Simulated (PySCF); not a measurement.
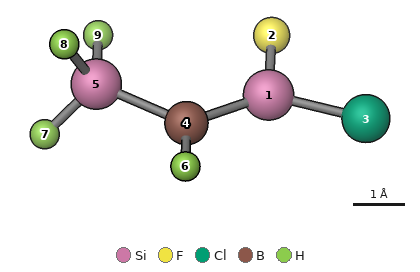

Figure 1. The input geometry (ball-and-stick view, seen at a tilt; atoms are numbered from 1 in the order of the input). Bond lengths as drawn: B–H 1.18 Å, B–Si 1.84 to 1.99 Å, Cl–Si 1.97 Å, F–Si 1.64 Å and H–Si 1.46 to 1.49 Å.

BSi₂H₄ClF: geometry relaxation

- system: BSi₂H₄ClF, multiplicity 2
- method: PBE0-D3(BJ)/def2-SVP geometry optimisation, gas phase (PySCF 2.14.0)

Output:
```
step   0  E = -1165.36627780  max force = 0.036752
step   1  E = -1165.37275553  max force = 0.015151
step   2  E = -1165.37337695  max force = 0.004805
step   3  E = -1165.37355255  max force = 0.001863
step   4  E = -1165.37358952  max force = 0.001588
step   5  E = -1165.37359833  max force = 0.000479
step   6  E = -1165.37360006  max force = 0.000196
optimisation converged
```

Trajectory as extended XYZ (Å, eV, eV/Å), 7 frames, from step=0 to step=6:
```
9
Properties=species:S:1:pos:R:3:forces:R:3 step=0 energy=-31711.23164
Si    1.8322   -0.1501    0.0141   -0.3231   1.8899   0.6289
F     2.0997    1.3725    0.5568   -0.3113  -0.6057  -0.1944
Cl    3.6819   -0.8115   -0.1867    1.1407  -0.8035  -0.2500
B     0.1176   -0.7620   -0.2847   -0.7928  -0.0521  -0.0496
Si   -1.5344    0.3016    0.0523    0.4505   0.7252   0.3563
H    -0.0496   -1.8591   -0.6852    0.1351  -0.6911  -0.2398
H    -2.4746    0.3466   -1.0651   -0.2934  -0.1545  -0.7236
H    -2.3336   -0.1910    1.1815   -0.1805  -0.4613   0.4912
H    -1.2949    1.7300    0.4083    0.1748   0.1531  -0.0191
9
Properties=species:S:1:pos:R:3:forces:R:3 step=1 energy=-31711.40791
Si    1.7829   -0.0347    0.0714    0.3932  -0.7791  -0.2752
F     2.1059    1.4004    0.6873    0.0708   0.5247   0.2020
Cl    3.5852   -0.9631   -0.2137   -0.1177   0.1662   0.0591
B     0.0946   -0.7457   -0.3005   -0.4342   0.1009   0.0291
Si   -1.5447    0.3475    0.0472   -0.0276  -0.0709  -0.0134
H     0.0286   -1.8722   -0.7245    0.1506   0.0029  -0.0062
H    -2.4348    0.3147   -1.1587   -0.0244   0.0311   0.0289
H    -2.3036   -0.2512    1.1960   -0.0193   0.0316  -0.0235
H    -1.2637    1.7793    0.3831    0.0086  -0.0074  -0.0008
9
Properties=species:S:1:pos:R:3:forces:R:3 step=2 energy=-31711.42482
Si    1.8082   -0.0488    0.0728    0.1923  -0.2471  -0.0879
F     2.1535    1.4016    0.6743   -0.0396   0.1330   0.0449
Cl    3.6128   -0.9625   -0.2099   -0.0995   0.0600   0.0226
B     0.0916   -0.7290   -0.2889   -0.2196   0.0855   0.0247
Si   -1.5696    0.3405    0.0454    0.0595   0.0057   0.0133
H     0.0477   -1.8546   -0.7172    0.1108  -0.0352  -0.0121
H    -2.4556    0.3149   -1.1630    0.0001  -0.0006   0.0054
H    -2.3386   -0.2596    1.1851   -0.0063  -0.0018  -0.0120
H    -1.2997    1.7724    0.3889    0.0025   0.0005   0.0010
9
Properties=species:S:1:pos:R:3:forces:R:3 step=3 energy=-31711.42960
Si    1.8054   -0.0542    0.0723    0.0250   0.0345   0.0043
F     2.1126    1.4167    0.6631   -0.0135  -0.0958  -0.0333
Cl    3.6166   -0.9468   -0.1962   -0.0206   0.0419   0.0193
B     0.0872   -0.7410   -0.2913   -0.0612   0.0180   0.0023
Si   -1.5651    0.3365    0.0459    0.0232   0.0197   0.0108
H     0.0706   -1.8681   -0.7220    0.0463  -0.0028   0.0033
H    -2.4525    0.3273   -1.1610   -0.0009  -0.0022  -0.0082
H    -2.3436   -0.2594    1.1806   -0.0050  -0.0081   0.0009
H    -1.2809    1.7641    0.3962    0.0068  -0.0052   0.0005
9
Properties=species:S:1:pos:R:3:forces:R:3 step=4 energy=-31711.43060
Si    1.7937   -0.0576    0.0698   -0.0019   0.0817   0.0220
F     2.0819    1.4180    0.6576   -0.0318  -0.0678  -0.0200
Cl    3.6221   -0.9137   -0.1771    0.0224  -0.0197  -0.0046
B     0.0806   -0.7574   -0.2977    0.0202  -0.0053  -0.0021
Si   -1.5596    0.3332    0.0453   -0.0186   0.0058   0.0007
H     0.0815   -1.8851   -0.7282    0.0038   0.0121   0.0075
H    -2.4495    0.3388   -1.1602    0.0002   0.0016  -0.0049
H    -2.3443   -0.2570    1.1790   -0.0014  -0.0036   0.0001
H    -1.2561    1.7558    0.3991    0.0071  -0.0048   0.0013
9
Properties=species:S:1:pos:R:3:forces:R:3 step=5 energy=-31711.43084
Si    1.7930   -0.0554    0.0699   -0.0172   0.0246   0.0050
F     2.0714    1.4187    0.6613   -0.0002  -0.0155  -0.0001
Cl    3.6230   -0.9100   -0.1744    0.0153  -0.0045  -0.0006
B     0.0819   -0.7585   -0.2983    0.0089  -0.0026  -0.0004
Si   -1.5595    0.3317    0.0438   -0.0085  -0.0018  -0.0023
H     0.0867   -1.8860   -0.7278   -0.0023   0.0003   0.0004
H    -2.4483    0.3396   -1.1627    0.0020   0.0019  -0.0006
H    -2.3454   -0.2582    1.1770   -0.0001  -0.0017  -0.0035
H    -1.2524    1.7532    0.3987    0.0021  -0.0006   0.0022
9
Properties=species:S:1:pos:R:3:forces:R:3 step=6 energy=-31711.43089
Si    1.7920   -0.0536    0.0713   -0.0081  -0.0066  -0.0032
F     2.0671    1.4186    0.6668    0.0041   0.0101   0.0081
Cl    3.6245   -0.9049   -0.1720    0.0043   0.0002   0.0004
B     0.0827   -0.7596   -0.2984    0.0020  -0.0004   0.0000
Si   -1.5598    0.3303    0.0418   -0.0003  -0.0020  -0.0020
H     0.0889   -1.8870   -0.7276   -0.0016  -0.0012  -0.0016
H    -2.4464    0.3400   -1.1662    0.0015   0.0019  -0.0006
H    -2.3475   -0.2600    1.1735   -0.0009  -0.0017  -0.0031
H    -1.2512    1.7511    0.3983   -0.0010  -0.0004   0.0021
```

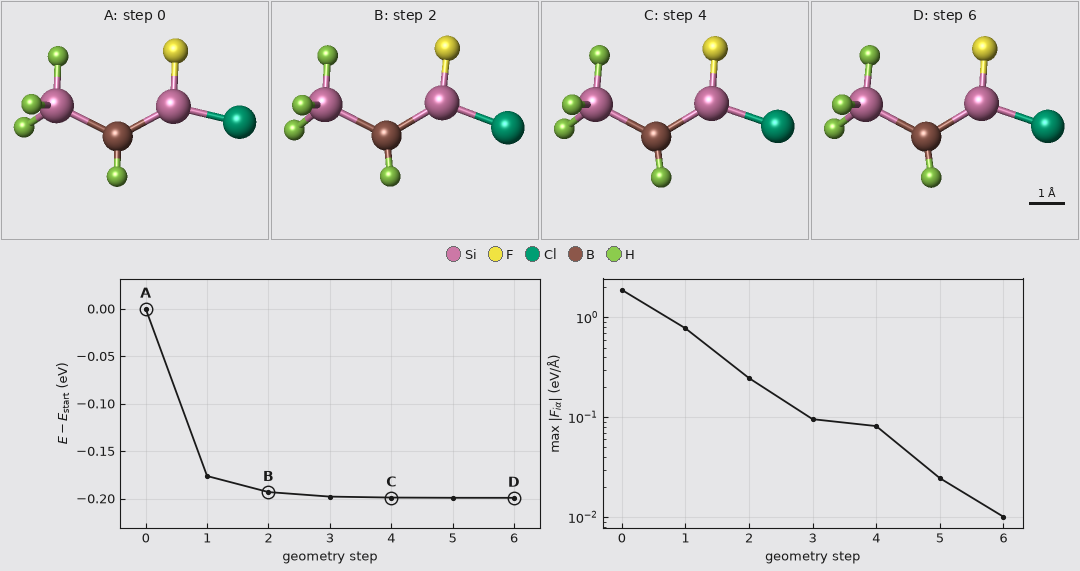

Figure 2. Frames of the relaxation (ball-and-stick view, seen at a tilt) above the curves, on which the letters mark them (steps are counted from 0).

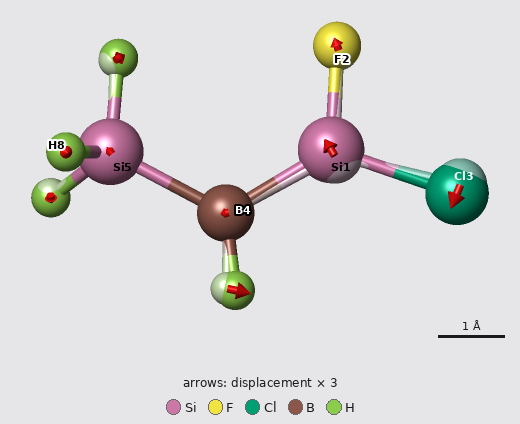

Figure 3. Start (faint) and end (solid) with the displacements as red arrows, magnified 3 times (ball-and-stick view, seen at a tilt). The two geometries are laid on each other by the best rigid fit. Cl3 moves most after the best rigid fit: 0.13 Å. By element the largest moves are Cl 0.13 Å, H 0.12 Å, Si 0.10 Å, F 0.07 Å, B 0.04 Å. Among the contacts that change: Si1–Cl3 1.975 → 2.035 Å, Si1–B4 1.845 → 1.886 Å, Si5–H7 1.461 → 1.499 Å, Si5–H8 1.469 → 1.500 Å. Among the angles that change: Si5–B4–H6 115.9° → 125.0°, Cl3–Si1–B4 138.0° → 129.5°, Si1–B4–H6 119.7° → 114.5°. Over 6 geometry steps the energy falls by 0.199 eV. Largest force component: 1.9 eV/Å at the start, 0.01 eV/Å at the end. (Atoms are counted from 1 in the order of the input.)

This output came from the following input.

The input:
```
{"job": {"xc": "PBE0", "basis": "def2-SVP", "d3": "d3bj", "grid": 2, "kind": "geom", "shake": 0.01}, "charge": 0, "multiplicity": 2}
Si     1.832163    -0.150095     0.014070
F      2.099658     1.372528     0.556847
Cl     3.681916    -0.811516    -0.186683
B      0.117576    -0.762028    -0.284696
Si    -1.534361     0.301583     0.052332
H     -0.049629    -1.859134    -0.685175
H     -2.474567     0.346560    -1.065048
H     -2.333607    -0.191000     1.181524
H     -1.294901     1.729955     0.408278
```

The first line tells a small driver script what to run in PySCF; the rest is the geometry in Å.

Launched with:
```bash
OMP_NUM_THREADS=1 python <driver script> task.json out
```

Summary:

- outcome: converged
- total energy: −1165.373600 hartree
- ⟨S²⟩: 0.754
- dipole moment: 1.25 D
- point group: C1
- hardware: 1 CPU thread, shared host
- wall time: 48 s
- peak memory: 0.51 GiB

Hardware used: one thread of Arm Neoverse V2. The machine was shared with other jobs.
